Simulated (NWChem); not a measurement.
**ZnH2S: single-point calculation (part 1 of 2)**

- system: ZnH2S
- method: B97-D/pcseg-1, RKS, dispersion own D2 (NWChem 7.3.0)

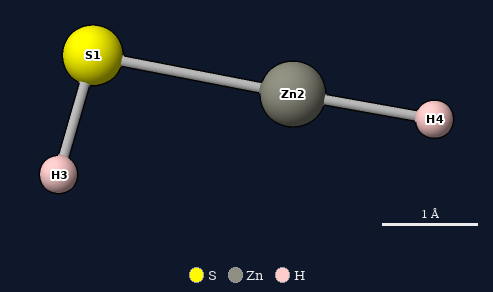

Fig. 1: The structure (ball-and-stick view, seen at a tilt; atoms are numbered from 1 in the order of the input). Sticks mark near contacts. Bond lengths as drawn: H–S 1.34 Å, H–Zn 1.53 Å and S–Zn 2.17 Å.

**The input**
```
START h2szn
TITLE "H2SZn energy"
memory stack 880 mb heap 220 mb global 1100 mb
charge 0

GEOMETRY noautosym nocenter noautoz
  S     -3.920990     2.578310     1.793920
  Zn    -3.114660     3.476550     3.599980
  H     -2.697410     2.301260     1.309170
  H     -2.567850     4.114040     4.880650
  bqC     -1.041400     0.836350    -0.350020
  bqC      0.187500     0.658150     0.145080
  bqAl     0.919300    -1.132150     0.268980
  bqH     -1.648400    -0.001450    -0.688520
  bqH     -1.506500     1.816450    -0.444920
  bqH      0.724100     1.553250     0.459680
  bqH      2.372500    -1.410750     0.844680
  bqH     -0.007100    -2.319850    -0.234920
END

BASIS spherical bse
  S library pcseg-1
  Zn library pcseg-1
  H library pcseg-1
  bqC library C pcseg-1
  bqAl library Al pcseg-1
  bqH library H pcseg-1
END

DFT
  xc becke97-d
  mult 1
  grid fine
  convergence energy 1e-08
  maxiter 100
  mulliken
  print low
END

TASK dft energy
```

Run as:
```bash
nwchem h2szn.nw > h2szn.out
```

**What the program printed**
```
Northwest Computational Chemistry Package (NWChem) 7.3.0
             --------------------------------------------------------

           Job information
           ---------------

    nwchem branch   = 7.3.0
    use scalapack   = T
    input           = h2szn.nw
    prefix          = h2szn.
    data base       = ./h2szn.db
    status          = startup
    nproc           =        1

           Memory information
           ------------------

    heap     =     28835834 doubles =      220.0 Mbytes
    stack    =    115343359 doubles =      880.0 Mbytes
    global   =    144179200 doubles =     1100.0 Mbytes (distinct from heap & stack)
    total    =    288358393 doubles =     2200.0 Mbytes
    verify   = yes
    hardfail = no

           Directory information
           ---------------------

  0 permanent = .
  0 scratch   = .

                                NWChem Input Module
                                -------------------

                                   H2SZn energy
                                   ------------

 Scaling coordinates for geometry "geometry" by  1.889725989
 (inverse scale =  0.529177249)

                             Geometry "geometry" -> ""
                             -------------------------

 Output coordinates in angstroms (scale by  1.889725989 to convert to a.u.)

  No.       Tag          Charge          X              Y              Z
 ---- ---------------- ---------- -------------- -------------- --------------
    1 S                   16.0000    -3.92099000     2.57831000     1.79392000
    2 Zn                  30.0000    -3.11466000     3.47655000     3.59998000
    3 H                    1.0000    -2.69741000     2.30126000     1.30917000
    4 H                    1.0000    -2.56785000     4.11404000     4.88065000
    5 bqC                  0.0000    -1.04140000     0.83635000    -0.35002000
    6 bqC                  0.0000     0.18750000     0.65815000     0.14508000
    7 bqAl                 0.0000     0.91930000    -1.13215000     0.26898000
    8 bqH                  0.0000    -1.64840000    -0.00145000    -0.68852000
    9 bqH                  0.0000    -1.50650000     1.81645000    -0.44492000
   10 bqH                  0.0000     0.72410000     1.55325000     0.45968000
   11 bqH                  0.0000     2.37250000    -1.41075000     0.84468000
   12 bqH                  0.0000    -0.00710000    -2.31985000    -0.23492000

      Atomic Mass
      -----------

      S                 31.972070
      Zn                63.929100
      H                  1.007825

 Effective nuclear repulsion energy (a.u.)     142.0951662975

            Nuclear Dipole moment (a.u.)
            ----------------------------
        X                 Y               Z
 ---------------- ---------------- ----------------
  -305.0790643497   287.1717563203   270.0266125766

            XYZ format geometry
            -------------------
    12
 geometry
 S                    -3.92099000     2.57831000     1.79392000
 Zn                   -3.11466000     3.47655000     3.59998000
 H                    -2.69741000     2.30126000     1.30917000
 H                    -2.56785000     4.11404000     4.88065000
 bqC                  -1.04140000     0.83635000    -0.35002000
 bqC                   0.18750000     0.65815000     0.14508000
 bqAl                  0.91930000    -1.13215000     0.26898000
 bqH                  -1.64840000    -0.00145000    -0.68852000
 bqH                  -1.50650000     1.81645000    -0.44492000
 bqH                   0.72410000     1.55325000     0.45968000
 bqH                   2.37250000    -1.41075000     0.84468000
 bqH                  -0.00710000    -2.31985000    -0.23492000

 ==============================================================================
                                internuclear distances
 ------------------------------------------------------------------------------
       center one      |      center two      | atomic units |  angstroms
 ------------------------------------------------------------------------------
    2 Zn               |   1 S                |     4.10504  |     2.17229
    3 H                |   1 S                |     2.54158  |     1.34495
    4 H                |   2 Zn               |     2.89413  |     1.53151
    6 bqC              |   5 bqC              |     2.52621  |     1.33682
    7 bqAl             |   5 bqC              |     5.37908  |     2.84649
    7 bqAl             |   6 bqC              |     3.66239  |     1.93805
    8 bqH              |   5 bqC              |     2.05706  |     1.08855
    8 bqH              |   6 bqC              |     4.00893  |     2.12144
    8 bqH              |   7 bqAl             |     5.60213  |     2.96452
    9 bqH              |   3 H                |     4.10994  |     2.17489
    9 bqH              |   5 bqC              |     2.05791  |     1.08900
    9 bqH              |   6 bqC              |     4.03508  |     2.13527
    9 bqH              |   7 bqAl             |     7.34041  |     3.88438
    9 bqH              |   8 bqH              |     3.47640  |     1.83963
   10 bqH              |   5 bqC              |     3.91249  |     2.07040
   10 bqH              |   6 bqC              |     2.05982  |     1.09001
   10 bqH              |   7 bqAl             |     5.10081  |     2.69923
   10 bqH              |   8 bqH              |     5.78275  |     3.06010
   10 bqH              |   9 bqH              |     4.57577  |     2.42139
   11 bqH              |   5 bqC              |     8.04666  |     4.25811
   11 bqH              |   6 bqC              |     5.83800  |     3.08934
   11 bqH              |   7 bqAl             |     3.00035  |     1.58771
   11 bqH              |  10 bqH              |     6.45024  |     3.41332
   12 bqH              |   5 bqC              |     6.28021  |     3.32335
   12 bqH              |   6 bqC              |     5.68514  |     3.00845
   12 bqH              |   7 bqAl             |     3.00149  |     1.58832
   12 bqH              |   8 bqH              |     5.43591  |     2.87656
   12 bqH              |  10 bqH              |     7.56316  |     4.00225
   12 bqH              |  11 bqH              |     5.22826  |     2.76668
 ------------------------------------------------------------------------------
                         number of included internuclear distances:         29
 ==============================================================================

 ==============================================================================
                                 internuclear angles
 ------------------------------------------------------------------------------
        center 1       |       center 2       |       center 3       |  degrees
 ------------------------------------------------------------------------------
    2 Zn               |   1 S                |   3 H                |    92.70
    1 S                |   2 Zn               |   4 H                |   179.13
    1 S                |   3 H                |   9 bqH              |   146.59
    5 bqC              |   6 bqC              |   7 bqAl             |   119.60
    6 bqC              |   5 bqC              |   8 bqH              |   121.68
    6 bqC              |   5 bqC              |   9 bqH              |   123.01
    5 bqC              |   6 bqC              |  10 bqH              |   116.74
    5 bqC              |   6 bqC              |  11 bqH              |   145.42
    5 bqC              |   6 bqC              |  12 bqH              |    91.47
    7 bqAl             |   5 bqC              |   8 bqH              |    85.38
    7 bqAl             |   5 bqC              |   9 bqH              |   159.31
    5 bqC              |  10 bqH              |   7 bqAl             |    71.91
    5 bqC              |   7 bqAl             |  11 bqH              |   146.17
    5 bqC              |   7 bqAl             |  12 bqH              |    92.66
    8 bqH              |   5 bqC              |   9 bqH              |   115.30
    8 bqH              |   5 bqC              |  10 bqH              |   149.73
    8 bqH              |   5 bqC              |  11 bqH              |    97.36
    5 bqC              |   8 bqH              |  12 bqH              |   104.66
    9 bqH              |   5 bqC              |  10 bqH              |    94.97
    9 bqH              |   5 bqC              |  11 bqH              |   147.33
    9 bqH              |   5 bqC              |  12 bqH              |   172.17
    5 bqC              |  10 bqH              |  11 bqH              |    98.93
   10 bqH              |   5 bqC              |  12 bqH              |    92.86
    5 bqC              |  12 bqH              |  11 bqH              |    88.23
    5 bqC              |   6 bqC              |   7 bqAl             |   119.60
    6 bqC              |   5 bqC              |   8 bqH              |   121.68
    6 bqC              |   5 bqC              |   9 bqH              |   123.01
    5 bqC              |   6 bqC              |  10 bqH              |   116.74
    5 bqC              |   6 bqC              |  11 bqH              |   145.42
    5 bqC              |   6 bqC              |  12 bqH              |    91.47
    7 bqAl             |   6 bqC              |   8 bqH              |    93.71
    7 bqAl             |   6 bqC              |   9 bqH              |   144.92
    7 bqAl             |   6 bqC              |  10 bqH              |   123.66
    6 bqC              |   7 bqAl             |  11 bqH              |   122.06
    6 bqC              |   7 bqAl             |  12 bqH              |   116.76
    6 bqC              |   8 bqH              |   9 bqH              |    64.78
    8 bqH              |   6 bqC              |  10 bqH              |   142.63
    8 bqH              |   6 bqC              |  11 bqH              |   119.53
    6 bqC              |   8 bqH              |  12 bqH              |    72.23
    9 bqH              |   6 bqC              |  10 bqH              |    91.42
    9 bqH              |   6 bqC              |  11 bqH              |   170.74
    9 bqH              |   6 bqC              |  12 bqH              |   116.79
   10 bqH              |   6 bqC              |  11 bqH              |    97.84
   10 bqH              |   6 bqC              |  12 bqH              |   151.78
    6 bqC              |  12 bqH              |  11 bqH              |    64.52
    7 bqAl             |   6 bqC              |   5 bqC              |   119.60
    7 bqAl             |   5 bqC              |   8 bqH              |    85.38
    7 bqAl             |   5 bqC              |   9 bqH              |   159.31
    7 bqAl             |  10 bqH              |   5 bqC              |    71.91
    5 bqC              |   7 bqAl             |  11 bqH              |   146.17
    5 bqC              |   7 bqAl             |  12 bqH              |    92.66
    7 bqAl             |   6 bqC              |   8 bqH              |    93.71
    7 bqAl             |   6 bqC              |   9 bqH              |   144.92
    7 bqAl             |   6 bqC              |  10 bqH              |   123.66
    6 bqC              |   7 bqAl             |  11 bqH              |   122.06
    6 bqC              |   7 bqAl             |  12 bqH              |   116.76
    7 bqAl             |   8 bqH              |   9 bqH              |   105.51
    8 bqH              |   7 bqAl             |  10 bqH              |    65.21
    8 bqH              |   7 bqAl             |  11 bqH              |   167.63
    7 bqAl             |  12 bqH              |   8 bqH              |    77.30
    7 bqAl             |  10 bqH              |   9 bqH              |    98.53
    9 bqH              |   7 bqAl             |  11 bqH              |   140.48
```

Timing: the NWChem run behind this (4 atoms in its input) took 46 s (wall time) on one thread of Intel Xeon Platinum 8488C (Sapphire Rapids). The host was shared with other jobs.
